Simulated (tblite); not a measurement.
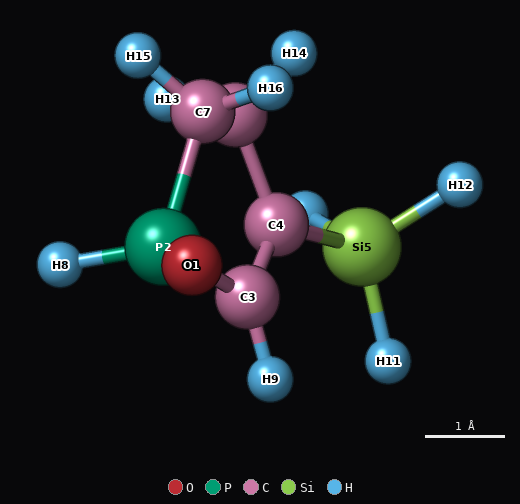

**Figure 1.** The input geometry (ball-and-stick view, seen at a tilt; atoms are numbered from 1 in the order of the input).

**C4H9OPSi: geometry relaxation (part 1 of 2)**

System: C4H9OPSi.
Method: GFN2-xTB geometry optimisation, gas phase (tblite 0.8.0).

**Output**
```
step      E/eV     max force
  0    -584.53033    3.080
  1    -584.66650    2.117
  2    -584.72503    0.625
  3    -584.75241    0.554
  4    -584.77839    0.514
  5    -584.79093    0.322
  6    -584.79680    0.163
  7    -584.80016    0.184
  8    -584.80307    0.143
  9    -584.80519    0.114
 10    -584.80655    0.085
 11    -584.80739    0.076
 12    -584.80818    0.073
 13    -584.80896    0.083
 14    -584.80962    0.081
 15    -584.81015    0.067
 16    -584.81062    0.065
 17    -584.81098    0.043
 18    -584.81120    0.032
 19    -584.81134    0.031
 20    -584.81145    0.035
 21    -584.81157    0.030
 22    -584.81164    0.019
 23    -584.81168    0.013
 24    -584.81171    0.012
 25    -584.81173    0.013
 26    -584.81174    0.011
 27    -584.81176    0.007
```

**Trajectory as extended XYZ (Å, eV, eV/Å), 28 frames, from step=0 to step=27**
```
16
Properties=species:S:1:pos:R:3:forces:R:3 step=0 energy=-584.53033
O    -2.9203   -1.4473   -0.5394    1.0750   1.7390  -1.0240
P    -1.9606   -0.2939   -0.6722   -1.0770  -2.1400   1.9360
C    -0.2550   -0.6189   -1.0970    0.5140  -0.0260  -0.6020
C     0.6274   -0.0547   -0.2634   -1.4160  -0.0810   0.2390
Si    2.4511   -0.1744   -0.3771    1.6580  -0.2140  -0.4420
C     0.0061    0.6983    0.8932   -0.1390  -0.0160   0.0470
C    -1.4355    0.2152    1.0211   -0.3060   0.7310   0.2350
H    -2.3339    0.8443   -1.3981   -0.1960  -0.1890   0.0710
H    -0.0008   -1.2103   -1.9687    0.1290   0.1230   0.1330
H     3.0172    1.1953   -0.4251   -0.1430  -0.2490   0.0430
H     2.8307   -0.9002   -1.6234   -0.1470   0.2270   0.4060
H     2.9928   -0.8856    0.7999   -0.1390   0.1350  -0.1650
H     0.0211    1.7735    0.6805    0.1160  -0.0920  -0.0290
H     0.5407    0.5402    1.8412    0.0650   0.0290  -0.3340
H    -2.1034    0.9923    1.4257    0.1810  -0.2420   0.0290
H    -1.4852   -0.6649    1.6914   -0.1750   0.2640  -0.5440
16
Properties=species:S:1:pos:R:3:forces:R:3 step=1 energy=-584.66650
O    -2.9049   -1.4225   -0.5540   -1.2740  -1.1160  -0.5870
P    -1.9760   -0.3244   -0.6445    1.5730   1.2090   0.7390
C    -0.2477   -0.6193   -1.1056   -0.4460  -0.0360  -0.2440
C     0.6072   -0.0559   -0.2600    0.2320  -0.0390   0.2010
Si    2.4748   -0.1775   -0.3834    0.3850  -0.0350  -0.1960
C     0.0042    0.6981    0.8938   -0.3140   0.0570   0.0230
C    -1.4399    0.2256    1.0245   -0.1100   0.2500   0.2140
H    -2.3367    0.8416   -1.3971   -0.1160  -0.5330   0.3310
H     0.0010   -1.2085   -1.9668    0.2280  -0.0300  -0.1230
H     3.0151    1.1918   -0.4245   -0.0470  -0.1190   0.0290
H     2.8286   -0.8969   -1.6176   -0.0440   0.0850   0.1660
H     2.9909   -0.8837    0.7976   -0.0580   0.0650  -0.0720
H     0.0228    1.7722    0.6801    0.1180  -0.0620  -0.0410
H     0.5417    0.5406    1.8365    0.0930  -0.0040  -0.2490
H    -2.1008    0.9889    1.4261   -0.0680   0.0710   0.1810
H    -1.4877   -0.6612    1.6836   -0.1530   0.2370  -0.3710
16
Properties=species:S:1:pos:R:3:forces:R:3 step=2 energy=-584.72503
O    -2.9160   -1.4291   -0.5651   -0.1400   0.1230  -0.5210
P    -1.9613   -0.3182   -0.6281    0.0270  -0.1090   0.2360
C    -0.2511   -0.6198   -1.1109   -0.1100   0.1380   0.1090
C     0.6044   -0.0567   -0.2567    0.3700  -0.1680  -0.0490
Si    2.4859   -0.1787   -0.3875   -0.0280   0.0240  -0.0380
C    -0.0002    0.6987    0.8943   -0.1500   0.0620   0.0190
C    -1.4424    0.2315    1.0280    0.0290   0.1570   0.2680
H    -2.3388    0.8345   -1.3928   -0.0410  -0.4920   0.3840
H     0.0043   -1.2084   -1.9677    0.1910  -0.0590  -0.1710
H     3.0140    1.1894   -0.4240    0.0010  -0.0360   0.0200
H     2.8275   -0.8950   -1.6140    0.0080  -0.0020   0.0130
H     2.9896   -0.8824    0.7961   -0.0210   0.0340  -0.0310
H     0.0246    1.7711    0.6795    0.1050  -0.0160  -0.0520
H     0.5430    0.5407    1.8322    0.0910  -0.0050  -0.1900
H    -2.1009    0.9888    1.4284   -0.1840   0.2040   0.2430
H    -1.4902   -0.6573    1.6770   -0.1500   0.1440  -0.2400
16
Properties=species:S:1:pos:R:3:forces:R:3 step=3 energy=-584.75241
O    -2.9216   -1.4274   -0.5801    0.0430   0.2370  -0.3890
P    -1.9564   -0.3203   -0.6153   -0.2970  -0.2250  -0.0860
C    -0.2538   -0.6175   -1.1115    0.1570   0.0440   0.0980
C     0.6086   -0.0601   -0.2560    0.1560  -0.1160  -0.0640
Si    2.4915   -0.1790   -0.3902   -0.1520   0.0390   0.0490
C    -0.0047    0.7001    0.8949    0.0960   0.0010  -0.0500
C    -1.4432    0.2374    1.0345   -0.0220   0.1540   0.1490
H    -2.3406    0.8225   -1.3840   -0.0130  -0.4100   0.3720
H     0.0092   -1.2093   -1.9711    0.0940   0.0410  -0.0260
H     3.0134    1.1875   -0.4234    0.0310   0.0240   0.0140
H     2.8270   -0.8941   -1.6120    0.0410  -0.0550  -0.0810
H     2.9886   -0.8811    0.7947    0.0020   0.0150  -0.0050
H     0.0274    1.7703    0.6782    0.0850   0.0260  -0.0670
H     0.5453    0.5406    1.8266    0.0920  -0.0010  -0.1130
H    -2.1042    0.9922    1.4338   -0.1820   0.2200   0.2450
H    -1.4941   -0.6528    1.6695   -0.1310   0.0040  -0.0470
16
Properties=species:S:1:pos:R:3:forces:R:3 step=4 energy=-584.77839
O    -2.9293   -1.4235   -0.6044    0.1180   0.1970  -0.2130
P    -1.9545   -0.3242   -0.6031   -0.3270  -0.2690  -0.2910
C    -0.2526   -0.6152   -1.1116    0.2040  -0.0800   0.0540
C     0.6143   -0.0657   -0.2559   -0.0510   0.0150   0.0110
Si    2.4953   -0.1786   -0.3922   -0.1810   0.0250   0.0770
C    -0.0066    0.7011    0.8940    0.2260  -0.0270  -0.1030
C    -1.4454    0.2478    1.0440   -0.0870   0.0880  -0.0440
H    -2.3430    0.8008   -1.3666   -0.0270  -0.1750   0.2480
H     0.0161   -1.2086   -1.9742    0.0060   0.1130   0.0890
H     3.0135    1.1861   -0.4224    0.0540   0.0770   0.0070
H     2.8274   -0.8942   -1.6115    0.0580  -0.0770  -0.1230
H     2.9875   -0.8794    0.7932    0.0240  -0.0060   0.0250
H     0.0322    1.7700    0.6754    0.0730   0.0390  -0.0830
H     0.5498    0.5406    1.8184    0.1090  -0.0010  -0.0020
H    -2.1112    1.0004    1.4448   -0.1030   0.1740   0.2000
H    -1.5012   -0.6485    1.6609   -0.0980  -0.0930   0.1490
16
Properties=species:S:1:pos:R:3:forces:R:3 step=5 energy=-584.79093
O    -2.9340   -1.4205   -0.6222    0.0440   0.0350  -0.1240
P    -1.9556   -0.3285   -0.6005   -0.1230  -0.1920  -0.2270
C    -0.2499   -0.6156   -1.1110    0.1280  -0.0960   0.0790
C     0.6173   -0.0682   -0.2550   -0.1550   0.0560   0.0100
Si    2.4947   -0.1781   -0.3924   -0.0970   0.0040   0.0320
C    -0.0044    0.7015    0.8917    0.1420  -0.0170  -0.0500
C    -1.4483    0.2550    1.0484   -0.0970  -0.0070  -0.1140
H    -2.3451    0.7855   -1.3524   -0.0640   0.0390   0.0980
H     0.0204   -1.2064   -1.9746   -0.0090   0.0970   0.0850
H     3.0144    1.1865   -0.4217    0.0490   0.0700   0.0050
H     2.8286   -0.8955   -1.6131    0.0450  -0.0500  -0.0820
H     2.9873   -0.8784    0.7927    0.0280  -0.0110   0.0310
H     0.0364    1.7704    0.6722    0.0720   0.0260  -0.0850
H     0.5544    0.5406    1.8136    0.1040   0.0020   0.0370
H    -2.1168    1.0079    1.4545    0.0020   0.0870   0.1230
H    -1.5070   -0.6473    1.6584   -0.0690  -0.0450   0.1820
16
Properties=species:S:1:pos:R:3:forces:R:3 step=6 energy=-584.79680
O    -2.9367   -1.4199   -0.6331   -0.0280  -0.0910  -0.0980
P    -1.9565   -0.3328   -0.6029    0.0170  -0.0860  -0.0950
C    -0.2473   -0.6173   -1.1089   -0.0200  -0.1180   0.0240
C     0.6166   -0.0685   -0.2545   -0.0650   0.0850   0.0510
Si    2.4926   -0.1777   -0.3921   -0.0170  -0.0020  -0.0140
C    -0.0016    0.7015    0.8901    0.0010  -0.0010   0.0180
C    -1.4513    0.2580    1.0486   -0.0640  -0.0540  -0.0770
H    -2.3474    0.7790   -1.3441   -0.0800   0.1420   0.0080
H     0.0225   -1.2038   -1.9738    0.0070   0.0600   0.0500
H     3.0157    1.1879   -0.4213    0.0300   0.0340   0.0040
H     2.8300   -0.8969   -1.6151    0.0250  -0.0160  -0.0250
H     2.9877   -0.8782    0.7930    0.0200  -0.0040   0.0190
H     0.0398    1.7710    0.6692    0.0690   0.0010  -0.0740
H     0.5586    0.5406    1.8119    0.0780   0.0070   0.0240
H    -2.1193    1.0130    1.4614    0.0780   0.0060   0.0460
H    -1.5110   -0.6470    1.6602   -0.0500   0.0360   0.1390
16
Properties=species:S:1:pos:R:3:forces:R:3 step=7 energy=-584.80016
O    -2.9383   -1.4212   -0.6403   -0.0600  -0.1470  -0.0930
P    -1.9571   -0.3367   -0.6064    0.0570   0.0130  -0.0020
C    -0.2465   -0.6204   -1.1073   -0.0390  -0.0430   0.0860
C     0.6155   -0.0670   -0.2533   -0.0520   0.0240  -0.0120
Si    2.4909   -0.1775   -0.3921    0.0390   0.0010  -0.0350
C    -0.0003    0.7015    0.8896   -0.0840   0.0100   0.0590
C    -1.4539    0.2582    1.0473   -0.0200  -0.0630  -0.0170
H    -2.3501    0.7787   -1.3397   -0.0700   0.1460  -0.0170
H     0.0238   -1.2015   -1.9724    0.0340   0.0050  -0.0120
H     3.0170    1.1892   -0.4210    0.0140  -0.0020   0.0040
H     2.8312   -0.8979   -1.6167    0.0080   0.0090   0.0160
H     2.9884   -0.8781    0.7935    0.0080   0.0070  -0.0010
H     0.0429    1.7713    0.6662    0.0550  -0.0210  -0.0540
H     0.5621    0.5407    1.8116    0.0400   0.0140  -0.0010
H    -2.1190    1.0157    1.4657    0.1060  -0.0390  -0.0110
H    -1.5140   -0.6462    1.6639   -0.0370   0.0850   0.0890
16
Properties=species:S:1:pos:R:3:forces:R:3 step=8 energy=-584.80307
O    -2.9403   -1.4246   -0.6486   -0.0190  -0.1120  -0.0870
P    -1.9576   -0.3406   -0.6100   -0.0050   0.0560   0.0650
C    -0.2460   -0.6239   -1.1036   -0.1030  -0.0510  -0.0070
C     0.6132   -0.0654   -0.2529    0.0730   0.0210   0.0350
Si    2.4900   -0.1773   -0.3927    0.0510   0.0080  -0.0340
C    -0.0005    0.7017    0.8904   -0.1090   0.0020   0.0510
C    -1.4566    0.2572    1.0458    0.0270  -0.0460   0.0470
H    -2.3538    0.7813   -1.3360   -0.0430   0.1030  -0.0120
H     0.0255   -1.1993   -1.9715    0.0410  -0.0170  -0.0210
H     3.0184    1.1905   -0.4207   -0.0010  -0.0310   0.0020
H     2.8324   -0.8987   -1.6179   -0.0030   0.0260   0.0410
H     2.9891   -0.8780    0.7940   -0.0050   0.0180  -0.0220
H     0.0466    1.7712    0.6625    0.0280  -0.0390  -0.0260
H     0.5661    0.5412    1.8113   -0.0050   0.0190  -0.0250
H    -2.1167    1.0174    1.4693    0.0990  -0.0560  -0.0550
H    -1.5174   -0.6438    1.6692   -0.0240   0.0990   0.0480
16
Properties=species:S:1:pos:R:3:forces:R:3 step=9 energy=-584.80519
O    -2.9414   -1.4285   -0.6567    0.0170  -0.0610  -0.0720
P    -1.9592   -0.3433   -0.6119   -0.0380   0.0760   0.0760
C    -0.2471   -0.6278   -1.1013   -0.0240   0.0440   0.0570
C     0.6125   -0.0636   -0.2516    0.0140  -0.0650  -0.0450
Si    2.4900   -0.1769   -0.3936    0.0420   0.0130  -0.0160
C    -0.0022    0.7018    0.8917   -0.0600  -0.0110   0.0180
C    -1.4582    0.2558    1.0454    0.0500  -0.0260   0.0630
H    -2.3575    0.7851   -1.3332   -0.0170   0.0450   0.0100
H     0.0275   -1.1976   -1.9708    0.0390  -0.0410  -0.0390
H     3.0195    1.1909   -0.4204   -0.0050  -0.0380   0.0000
H     2.8334   -0.8990   -1.6183   -0.0070   0.0280   0.0420
H     2.9896   -0.8775    0.7940   -0.0110   0.0230  -0.0330
H     0.0501    1.7704    0.6590   -0.0050  -0.0430  -0.0010
H     0.5690    0.5419    1.8106   -0.0420   0.0220  -0.0300
H    -2.1131    1.0179    1.4712    0.0580  -0.0320  -0.0680
H    -1.5205   -0.6404    1.6746   -0.0120   0.0680   0.0380
16
Properties=species:S:1:pos:R:3:forces:R:3 step=10 energy=-584.80655
O    -2.9417   -1.4319   -0.6633    0.0610   0.0080  -0.0510
P    -1.9611   -0.3440   -0.6118   -0.0610   0.0350   0.0470
C    -0.2479   -0.6295   -1.0988   -0.0290   0.0200  -0.0340
C     0.6119   -0.0637   -0.2517    0.0480  -0.0500   0.0030
Si    2.4909   -0.1765   -0.3944    0.0000   0.0120   0.0050
C    -0.0040    0.7015    0.8926    0.0100  -0.0300  -0.0300
C    -1.4585    0.2545    1.0461    0.0430  -0.0080   0.0460
H    -2.3601    0.7883   -1.3312   -0.0010   0.0070   0.0310
H     0.0294   -1.1972   -1.9709    0.0120  -0.0190   0.0050
H     3.0202    1.1906   -0.4202   -0.0010  -0.0240  -0.0020
H     2.8339   -0.8987   -1.6178   -0.0030   0.0190   0.0240
H     2.9897   -0.8768    0.7933   -0.0090   0.0210  -0.0300
H     0.0522    1.7691    0.6568   -0.0280  -0.0350   0.0080
H     0.5702    0.5427    1.8097   -0.0520   0.0170  -0.0170
H    -2.1099    1.0177    1.4712    0.0140   0.0080  -0.0560
H    -1.5228   -0.6372    1.6788   -0.0030   0.0200   0.0500
16
Properties=species:S:1:pos:R:3:forces:R:3 step=11 energy=-584.80739
O    -2.9409   -1.4337   -0.6677    0.0600   0.0310  -0.0320
P    -1.9629   -0.3435   -0.6106   -0.0220   0.0060   0.0070
C    -0.2490   -0.6301   -1.0983    0.0060   0.0380  -0.0260
C     0.6124   -0.0646   -0.2515   -0.0010  -0.0600  -0.0130
Si    2.4915   -0.1760   -0.3948   -0.0240   0.0060   0.0140
C    -0.0048    0.7008    0.8926    0.0500  -0.0350  -0.0460
C    -1.4578    0.2537    1.0474    0.0190  -0.0030   0.0160
H    -2.3616    0.7902   -1.3296    0.0020  -0.0050   0.0420
H     0.0306   -1.1974   -1.9708   -0.0080  -0.0110   0.0210
H     3.0205    1.1899   -0.4201    0.0060  -0.0040  -0.0030
H     2.8341   -0.8981   -1.6170    0.0030   0.0090   0.0050
H     2.9896   -0.8760    0.7924   -0.0020   0.0130  -0.0160
H     0.0527    1.7677    0.6558   -0.0370  -0.0220   0.0050
H     0.5698    0.5435    1.8089   -0.0420   0.0100   0.0030
H    -2.1078    1.0176    1.4701   -0.0120   0.0380  -0.0380
H    -1.5240   -0.6350    1.6819    0.0030  -0.0120   0.0630
16
Properties=species:S:1:pos:R:3:forces:R:3 step=12 energy=-584.80818
O    -2.9393   -1.4351   -0.6725    0.0450   0.0370  -0.0140
P    -1.9643   -0.3426   -0.6093    0.0250  -0.0190  -0.0260
C    -0.2501   -0.6297   -1.0983    0.0130   0.0270  -0.0460
C     0.6128   -0.0667   -0.2517   -0.0180  -0.0390   0.0000
Si    2.4917   -0.1756   -0.3950   -0.0340  -0.0020   0.0120
C    -0.0047    0.6995    0.8917    0.0540  -0.0310  -0.0380
C    -1.4569    0.2528    1.0488   -0.0090  -0.0040  -0.0070
H    -2.3629    0.7918   -1.3272    0.0010  -0.0040   0.0470
H     0.0316   -1.1977   -1.9704   -0.0270  -0.0020   0.0300
H     3.0210    1.1892   -0.4201    0.0090   0.0140  -0.0040
H     2.8343   -0.8974   -1.6161    0.0070   0.0000  -0.0110
H     2.9894   -0.8750    0.7913    0.0060   0.0030   0.0010
H     0.0525    1.7660    0.6549   -0.0380  -0.0100  -0.0060
H     0.5686    0.5444    1.8082   -0.0210   0.0000   0.0220
H    -2.1062    1.0184    1.4683   -0.0210   0.0530  -0.0240
H    -1.5251   -0.6333    1.6860    0.0080  -0.0250   0.0640
16
Properties=species:S:1:pos:R:3:forces:R:3 step=13 energy=-584.80896
O    -2.9369   -1.4363   -0.6781    0.0190   0.0260   0.0010
P    -1.9652   -0.3419   -0.6085    0.0660  -0.0290  -0.0410
C    -0.2511   -0.6290   -1.0991    0.0210   0.0220  -0.0450
C     0.6131   -0.0697   -0.2519   -0.0320  -0.0150   0.0060
Si    2.4912   -0.1751   -0.3951   -0.0230  -0.0090   0.0030
C    -0.0038    0.6975    0.8902    0.0250  -0.0180  -0.0060
C    -1.4562    0.2517    1.0504   -0.0310  -0.0070  -0.0180
H    -2.3644    0.7936   -1.3236    0.0010   0.0020   0.0470
H     0.0322   -1.1982   -1.9695   -0.0390  -0.0060   0.0150
H     3.0216    1.1887   -0.4202    0.0070   0.0240  -0.0040
H     2.8348   -0.8966   -1.6155    0.0100  -0.0040  -0.0220
H     2.9894   -0.8739    0.7901    0.0130  -0.0060   0.0180
H     0.0516    1.7640    0.6537   -0.0330  -0.0020  -0.0180
H     0.5671    0.5453    1.8079    0.0030  -0.0100   0.0330
H    -2.1047    1.0203    1.4660   -0.0180   0.0500  -0.0180
H    -1.5262   -0.6316    1.6918    0.0130  -0.0170   0.0480
16
Properties=species:S:1:pos:R:3:forces:R:3 step=14 energy=-584.80962
O    -2.9346   -1.4370   -0.6834   -0.0030   0.0070   0.0090
P    -1.9648   -0.3417   -0.6086    0.0710  -0.0230  -0.0320
C    -0.2518   -0.6279   -1.1005    0.0210   0.0140  -0.0370
C     0.6130   -0.0725   -0.2519   -0.0210   0.0090   0.0150
Si    2.4903   -0.1748   -0.3951   -0.0010  -0.0120  -0.0050
C    -0.0029    0.6955    0.8889   -0.0170  -0.0020   0.0300
C    -1.4561    0.2505    1.0515   -0.0360  -0.0080  -0.0140
H    -2.3659    0.7953   -1.3195    0.0030   0.0090   0.0430
H     0.0322   -1.1989   -1.9686   -0.0390  -0.0170  -0.0130
H     3.0223    1.1887   -0.4203   -0.0010   0.0210  -0.0040
H     2.8353   -0.8960   -1.6153    0.0090  -0.0050  -0.0230
H     2.9896   -0.8730    0.7894    0.0150  -0.0100   0.0260
H     0.0503    1.7621    0.6522   -0.0250  -0.0030  -0.0250
H     0.5659    0.5460    1.8082    0.0190  -0.0160   0.0310
H    -2.1035    1.0228    1.4636   -0.0070   0.0320  -0.0200
H    -1.5270   -0.6302    1.6978    0.0120   0.0040   0.0210
16
Properties=species:S:1:pos:R:3:forces:R:3 step=15 energy=-584.81015
O    -2.9325   -1.4374   -0.6875   -0.0130  -0.0100   0.0100
P    -1.9635   -0.3421   -0.6093    0.0450  -0.0090  -0.0100
C    -0.2518   -0.6268   -1.1023    0.0220   0.0090  -0.0200
C     0.6127   -0.0747   -0.2516   -0.0020   0.0240   0.0170
Si    2.4896   -0.1747   -0.3952    0.0210  -0.0110  -0.0070
C    -0.0025    0.6939    0.8885   -0.0450   0.0080   0.0490
C    -1.4566    0.2494    1.0522   -0.0250  -0.0050  -0.0050
H    -2.3669    0.7969   -1.3152    0.0070   0.0120   0.0370
H     0.0314   -1.1998   -1.9682   -0.0300  -0.0260  -0.0400
H     3.0228    1.1891   -0.4205   -0.0100   0.0100  -0.0040
H     2.8359   -0.8956   -1.6156    0.0060  -0.0030  -0.0190
H     2.9901   -0.8724    0.7894    0.0130  -0.0090   0.0240
H     0.0488    1.7604    0.6505   -0.0180  -0.0080  -0.0240
H     0.5652    0.5463    1.8090    0.0230  -0.0170   0.0190
H    -2.1027    1.0254    1.4611    0.0010   0.0090  -0.0250
H    -1.5275   -0.6289    1.7032    0.0060   0.0240  -0.0040
```

The GFN2-xTB geometry optimisation behind this (16 atoms in its input) took 0.19 s of wall time on one thread of Arm Neoverse V1, with a peak memory of 0.18 GiB. The host was shared with other jobs, which can slow a run.
